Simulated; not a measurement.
# A bimetallic surface: Ru on Al(100), quarter in the top layer, both faces, part 2 of 5

Aim: core-level shifts, shell centres and work function of Ru on Al(100), quarter in the top layer, both faces.

DFT, PBE, plane-wave PAW, default files, scalar-relativistic (the session's first sound run).

So far, work function, upper face (eV): step 2 (the clean face) 4.29.

### 3. Relaxing the atoms

System of this step: Al9Ru. The cell holds 20 atoms: 2 Ru and 18 Al. Its edges and angles: a = 5.713 Å, b = 5.713 Å, c = 22.080 Å, α = 90.0°, β = 90.0°, γ = 90.0°. It derives from Al. How the cell was made: overlayer; added: Ru; how: quarter in the top layer, both faces. Regions: L1, 4 atoms (3 Al and 1 Ru); L2, 4 atoms (4 Al); L3, 4 atoms (4 Al); rest, 8 atoms (7 Al and 1 Ru). Vacuum lies along c.

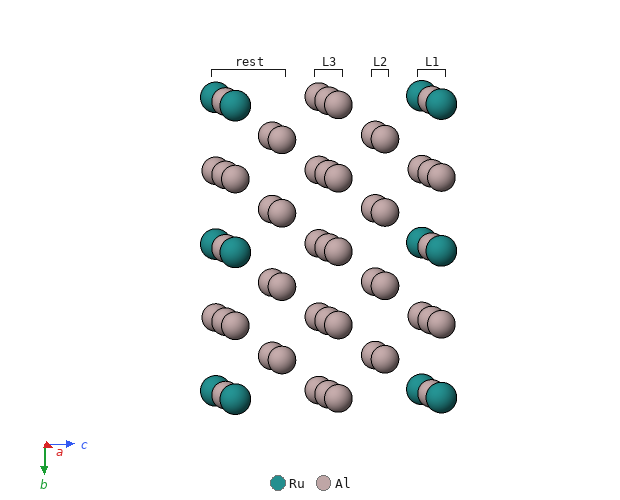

The cell of this step (ruthenium teal, aluminium light grey). 1×2×1 cells are drawn. Some periodic images of atoms are drawn too.

Levels and vacuum steps follow bond lengths, so the atoms are relaxed first. 4 atoms are held to stand for the bulk.

File input.yaml:

```yaml
crystal:
  lattice:
    - [5.713422792, 0.0, 0.0]
    - [0.0, 5.713422792, 0.0]
    - [0.0, 0.0, 22.08]
  atoms:
    - { symbol: Ru, position: [0.0, 0.0, 0.682971014] }
    - { symbol: Al, position: [0.5, 0.0, 0.682971014] }
    - { symbol: Al, position: [0.0, 0.5, 0.682971014] }
    - { symbol: Al, position: [0.5, 0.5, 0.682971014] }
    - { symbol: Al, position: [0.25, 0.25, 0.591485507] }
    - { symbol: Al, position: [0.75, 0.25, 0.591485507] }
    - { symbol: Al, position: [0.25, 0.75, 0.591485507] }
    - { symbol: Al, position: [0.75, 0.75, 0.591485507] }
    - { symbol: Al, position: [0.0, 0.0, 0.5] }
    - { symbol: Al, position: [0.5, 0.0, 0.5] }
    - { symbol: Al, position: [0.0, 0.5, 0.5] }
    - { symbol: Al, position: [0.5, 0.5, 0.5] }
    - { symbol: Al, position: [0.25, 0.25, 0.408514493] }
    - { symbol: Al, position: [0.75, 0.25, 0.408514493] }
    - { symbol: Al, position: [0.25, 0.75, 0.408514493] }
    - { symbol: Al, position: [0.75, 0.75, 0.408514493] }
    - { symbol: Ru, position: [0.0, 0.0, 0.317028986] }
    - { symbol: Al, position: [0.5, 0.0, 0.317028986] }
    - { symbol: Al, position: [0.0, 0.5, 0.317028986] }
    - { symbol: Al, position: [0.5, 0.5, 0.317028986] }
kpoints:
  mp_grid: { grid: [6, 6, 1] }
scf:
  occupations: { method: fermi_dirac, width: 0.05 }
  n_extra_bands: 16
hamiltonian:
  xc: pbe
  pseudopotentials: { kind: paw }
output:
  forces: true
  write_potential: true
  volumetric_format: []
relax:
  f_tol: 0.03
  max_steps: 45
  constraints: [{ sites: [8, 9, 10, 11] }]
```

Run with:

```console
$ dft run input.yaml --threads 4 --pin off --max-ram 12288MiB --backend cpu --events-out ev --progress --plain --runs-dir out
```

Numbers of over 12 decimals in the logs are rounded to 6 here.

Output:

```text
[...]
Crystal: 20 atoms, lattice volume = 720.762 Å³
Basis set: ecut = 420 eV, 14181 PW (Γ), exchange–correlation on 80×80×300 points (8 copies of the dense FFT grid, shifted against one another)
Bands: 59, of which v1, the nominal top of the filled ones, is band 43 counted from 1 (42 counted from 0)
Symmetry: 16 space group operations
[...]
k-points: 10 of 36
[...]
SCF iter   1: F=—  HF=-21427.753869 eV  |F-HF|=—  |Δ(HF+E_count)|=         —  Δρ=2.38e-3  dr2=7.85e-2  ethr=1.77e-3  ⟨swp⟩=8.6  Hψ=3169  notcnv=0  defer=5
[...]
SCF iter   6: F=-21427.748148 eV  HF=-21427.748148 eV  |F-HF|=1.43e-7  |Δ(HF+E_count)|=   1.09e-6  Δρ=7.71e-6  dr2=8.36e-7  ethr=1.90e-8  ⟨swp⟩=11.3  Hψ=5443  notcnv=0
SCF 1 converged in 6 iterations: F = -21427.748148 eV  dr2 = 8.36e-7
[...]
relax step   1: F+E_penalty+E_count = -21427.74814793 eV  Δ(F+E_penalty+E_count) = +0.000e0 eV  max|allowed force component| = 2.432e0 eV/Å  Δτ_max = 0.0000 Å  (6 SCF iters, dr2 threshold 2.25e-5 eV, accepted)
[...]
SCF iter   6: F=-21428.827736 eV  HF=-21428.827740 eV  |F-HF|=3.54e-6  |Δ(HF+E_count)|=   7.98e-6  Δρ=1.92e-5  dr2=7.36e-6  ethr=1.16e-7  ⟨swp⟩=12.2  Hψ=5559  notcnv=0
SCF 2 converged in 6 iterations: F = -21428.827736 eV  dr2 = 7.36e-6
relax step   2: F+E_penalty+E_count = -21428.82773622 eV  Δ(F+E_penalty+E_count) = -1.080e0 eV  max|allowed force component| = 1.457e0 eV/Å  Δτ_max = 0.1989 Å  (6 SCF iters, dr2 threshold 1.00e-4 eV, accepted)
[...]
SCF iter   5: F=-21429.276769 eV  HF=-21429.276813 eV  |F-HF|=4.39e-5  |Δ(HF+E_count)|=   1.50e-5  Δρ=7.19e-5  dr2=7.78e-5  ethr=1.16e-7  ⟨swp⟩=12.4  Hψ=6064  notcnv=0
SCF 3 converged in 5 iterations: F = -21429.276769 eV  dr2 = 7.78e-5
relax step   3: F+E_penalty+E_count = -21429.27676888 eV  Δ(F+E_penalty+E_count) = -4.490e-1 eV  max|allowed force component| = 5.396e-1 eV/Å  Δτ_max = 0.1940 Å  (5 SCF iters, dr2 threshold 1.00e-4 eV, accepted)
[...]
relax step   4: F+E_penalty+E_count = -21429.61705814 eV  Δ(F+E_penalty+E_count) = -3.403e-1 eV  max|allowed force component| = 2.569e-1 eV/Å  Δτ_max = 0.1959 Å  (6 SCF iters, dr2 threshold 4.00e-5 eV, accepted)
[...]
relax step   5: F+E_penalty+E_count = -21429.66643886 eV  Δ(F+E_penalty+E_count) = -4.938e-2 eV  max|allowed force component| = 1.784e-1 eV/Å  Δτ_max = 0.1427 Å  (6 SCF iters, dr2 threshold 9.05e-6 eV, accepted)
[...]
relax step   6: F+E_penalty+E_count = -21429.67752111 eV  Δ(F+E_penalty+E_count) = -1.108e-2 eV  max|allowed force component| = 1.349e-1 eV/Å  Δτ_max = 0.0940 Å  (5 SCF iters, dr2 threshold 7.21e-6 eV, accepted)
[...]
relax step   7: F+E_penalty+E_count = -21429.68130755 eV  Δ(F+E_penalty+E_count) = -3.786e-3 eV  max|allowed force component| = 4.761e-3 eV/Å  Δτ_max = 0.0219 Å  (4 SCF iters, dr2 threshold 8.78e-6 eV, accepted)
[...]
SCF iter   4: F=-21429.681308 eV  HF=-21429.681308 eV  |F-HF|=7.40e-9  |Δ(HF+E_count)|=   4.44e-8  Δρ=9.15e-7  dr2=1.53e-8  ethr=1.16e-10  ⟨swp⟩=11.1  Hψ=4276  notcnv=0
SCF 8 converged in 4 iterations: F = -21429.681308 eV  dr2 = 1.53e-8
relax step   8: F+E_penalty+E_count = -21429.68130835 eV  Δ(F+E_penalty+E_count) = -8.075e-7 eV  max|allowed force component| = 4.806e-3 eV/Å  Δτ_max = 0.0000 Å  (4 SCF iters, accepted)
NSCF: frozen V_eff on 10 k-points
[...]
SCF converged after 4 iterations
Free energy (F): -21429.681308 eV
[...]
Internal energy: -21429.625116 eV  (E = F + TS)
E sigma→0 (E₀):  -21429.653212 eV
Entropy (-TS):   -0.056193 eV (-2.810 meV/atom)
Fermi energy:    1.783760 eV
[...]
--- Forces (eV/Å), atoms counted from 1 ---
  atom   1  Ru     0.00000000     0.00000000     0.00480612
  atom   2  Al     0.00000000     0.00000000     0.00462523
  atom   3  Al     0.00000000     0.00000000     0.00462523
  atom   4  Al     0.00000000     0.00000000     0.00090583
  atom   5  Al     0.00021062     0.00021062    -0.00441447
  atom   6  Al    -0.00021062     0.00021062    -0.00441447
  atom   7  Al     0.00021062    -0.00021062    -0.00441447
  atom   8  Al    -0.00021062    -0.00021062    -0.00441447
  atom   9  Al     0.00000000    -0.00000000     0.00000000
  atom  10  Al     0.00000000    -0.00000000     0.00000000
  atom  11  Al     0.00000000    -0.00000000     0.00000000
  atom  12  Al     0.00000000     0.00000000     0.00000000
  atom  13  Al     0.00021062     0.00021062     0.00441447
  atom  14  Al    -0.00021062     0.00021062     0.00441447
  atom  15  Al     0.00021062    -0.00021062     0.00441447
  atom  16  Al    -0.00021062    -0.00021062     0.00441447
  atom  17  Ru     0.00000000     0.00000000    -0.00480612
  atom  18  Al     0.00000000     0.00000000    -0.00462523
  atom  19  Al     0.00000000     0.00000000    -0.00462523
  atom  20  Al     0.00000000     0.00000000    -0.00090583
  max |Σ_I F_I| component: 1.55e-17 eV/Å
--- Band table (eV; the first three rows and the last of 10) ---
  k-point 0: bands = [... 39 lower, 1.1878, 1.2959, 1.2979, 1.3370, 1.5043, 1.5043, 1.6186, 1.9638, ... 12 higher]
  k-point 1: bands = [... 39 lower, 1.0659, 1.2381, 1.4229, 1.5405, 1.5884, 1.6386, 2.1246, 2.1654, ... 12 higher]
  k-point 2: bands = [... 39 lower, 0.9820, 0.9851, 1.1472, 1.2763, 1.4779, 1.8533, 2.3430, 2.3466, ... 12 higher]
  k-point 9: bands = [... 39 lower, 1.9303, 2.0645, 2.0645, 2.1250, 2.1250, 2.1627, 2.1832, 3.0637, ... 12 higher]
--- Relaxed structure (8 steps of the walk, 8 accepted, 0 SCFs on fresh bases) ---
  F+E_penalty+E_count = -21429.68130835 eV   max|allowed force component| = 4.806e-3 eV/Å
  atoms:
    - { symbol: Ru, position: [0, 0, 0.651801] }
    - { symbol: Al, position: [0.500000, 0, 0.683643] }
    - { symbol: Al, position: [0, 0.500000, 0.683643] }
    - { symbol: Al, position: [0.500000, 0.500000, 0.690941] }
    - { symbol: Al, position: [0.258934, 0.258934, 0.592954] }
    - { symbol: Al, position: [0.741066, 0.258934, 0.592954] }
    - { symbol: Al, position: [0.258934, 0.741066, 0.592954] }
    - { symbol: Al, position: [0.741066, 0.741066, 0.592954] }
    - { symbol: Al, position: [0.0, 0.0, 0.500000] }
    - { symbol: Al, position: [0.500000, 0.0, 0.500000] }
    - { symbol: Al, position: [0.0, 0.500000, 0.500000] }
    - { symbol: Al, position: [0.500000, 0.500000, 0.500000] }
    - { symbol: Al, position: [0.258934, 0.258934, 0.407046] }
    - { symbol: Al, position: [0.741066, 0.258934, 0.407046] }
    - { symbol: Al, position: [0.258934, 0.741066, 0.407046] }
    - { symbol: Al, position: [0.741066, 0.741066, 0.407046] }
    - { symbol: Ru, position: [0, 0, 0.348199] }
    - { symbol: Al, position: [0.500000, 0, 0.316357] }
    - { symbol: Al, position: [0, 0.500000, 0.316357] }
    - { symbol: Al, position: [0.500000, 0.500000, 0.309059] }
```

Run time: 47 s. Hardware: 4 threads of Arm Neoverse V2, shared host; peak memory 1.5 GiB; 3.1 min of CPU time.

Step by step:

```
step  energy less that of the first step (eV)  largest force component (eV/Å)
   1                                   0.0000                          2.4324
   2                                  -1.0796                          1.4567
   3                                  -1.5286                          0.5396
   4                                  -1.8689                          0.2569
   5                                  -1.9183                          0.1784
   6                                  -1.9294                          0.1349
   7                                  -1.9332                          0.0048
   8                                  -1.9332                          0.0048
```

The run keeps the 16 symmetry operations that it works with, so distortions that break them were not tested.

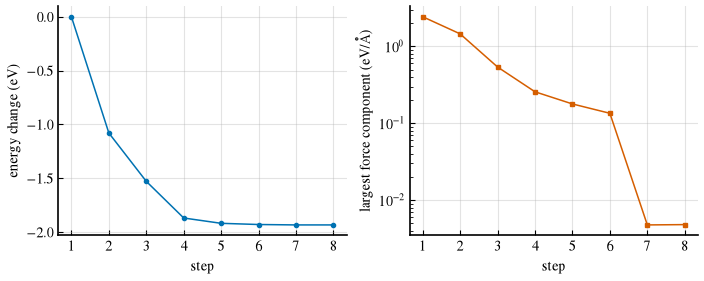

Energy and largest force along the relaxation.

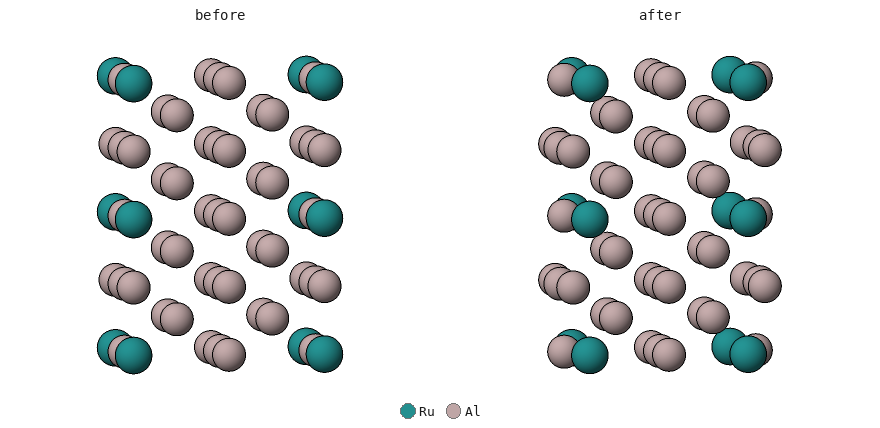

Before and after, at one scale.

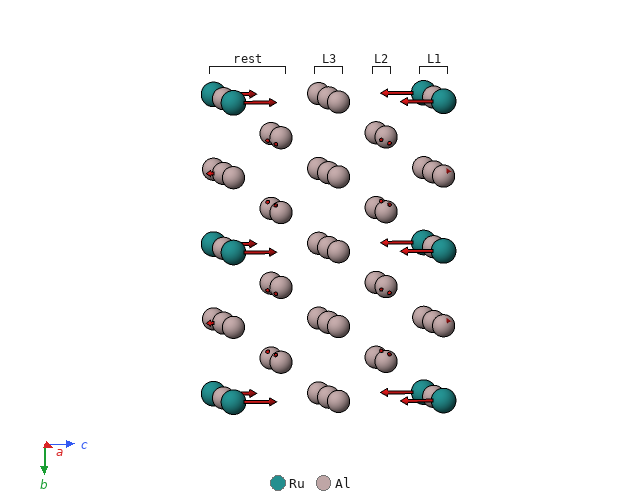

Displacements in the relaxation, exaggerated; the longest in the cell stands for 0.69 Å. 1×2×1 cells are drawn. Some periodic images of atoms are drawn too.

The atoms that moved most (Å):

```
atom      dx      dy      dz  length
 Ru1   0.000   0.000  -0.688   0.688
Ru17   0.000   0.000   0.688   0.688
Al20   0.000   0.000  -0.176   0.176
 Al4   0.000   0.000   0.176   0.176
Al13   0.051   0.051  -0.032   0.079
 Al5   0.051   0.051   0.032   0.079
Al14  -0.051   0.051  -0.032   0.079
Al15   0.051  -0.051  -0.032   0.079
```

The relaxed structure:

```cif
data_structure
_symmetry_space_group_name_H-M 'P 1'
_symmetry_Int_Tables_number 1
_cell_length_a 5.7134
_cell_length_b 5.7134
_cell_length_c 22.0800
_cell_angle_alpha 90.000
_cell_angle_beta 90.000
_cell_angle_gamma 90.000
_cell_volume 720.76
loop_
_atom_site_label
_atom_site_type_symbol
_atom_site_fract_x
_atom_site_fract_y
_atom_site_fract_z
_atom_site_occupancy
Ru1 Ru 0.00000 0.00000 0.65180 1
Al2 Al 0.50000 0.00000 0.68364 1
Al3 Al 0.00000 0.50000 0.68364 1
Al4 Al 0.50000 0.50000 0.69094 1
Al5 Al 0.25893 0.25893 0.59295 1
Al6 Al 0.74107 0.25893 0.59295 1
Al7 Al 0.25893 0.74107 0.59295 1
Al8 Al 0.74107 0.74107 0.59295 1
Al9 Al 0.00000 0.00000 0.50000 1
Al10 Al 0.50000 0.00000 0.50000 1
Al11 Al 0.00000 0.50000 0.50000 1
Al12 Al 0.50000 0.50000 0.50000 1
Al13 Al 0.25893 0.25893 0.40705 1
Al14 Al 0.74107 0.25893 0.40705 1
Al15 Al 0.25893 0.74107 0.40705 1
Al16 Al 0.74107 0.74107 0.40705 1
Ru17 Ru 0.00000 0.00000 0.34820 1
Al18 Al 0.50000 0.00000 0.31636 1
Al19 Al 0.00000 0.50000 0.31636 1
Al20 Al 0.50000 0.50000 0.30906 1
```

Numbers from this step:

```yaml
free_energy: -21429.6813 eV
energy_at_zero_smearing: -21429.6532 eV
smearing_term_ts: 0.05619 eV
fermi_energy: 1.784 eV
work_function_upper_face: 4.344 eV
work_function_lower_face: 4.344 eV
```

The relaxation ends 97 meV an atom lower, with a largest force component of 0.0048 eV/Å on the free atoms. Between step 2 and this run (20 atoms) the value for the work function, upper face moves from 4.29 eV to 4.34 eV.

(Part 2 of 5 ends here.)

[Logs are printed without paths, hosts, clocks, repeated set-up lines and the standing remarks that a program may print on its own settings, such as how far it seeks lower states.]

[Hosts, paths, dates, database ids (printed as entryN), source tags and the programs' standing remarks are cut or masked in the printed files.]

[Maps of the electrostatic potential energy from the program leave out the sawtooth potential of an applied field or a dipole correction, so their vacuum need not be flat; work functions include it.]
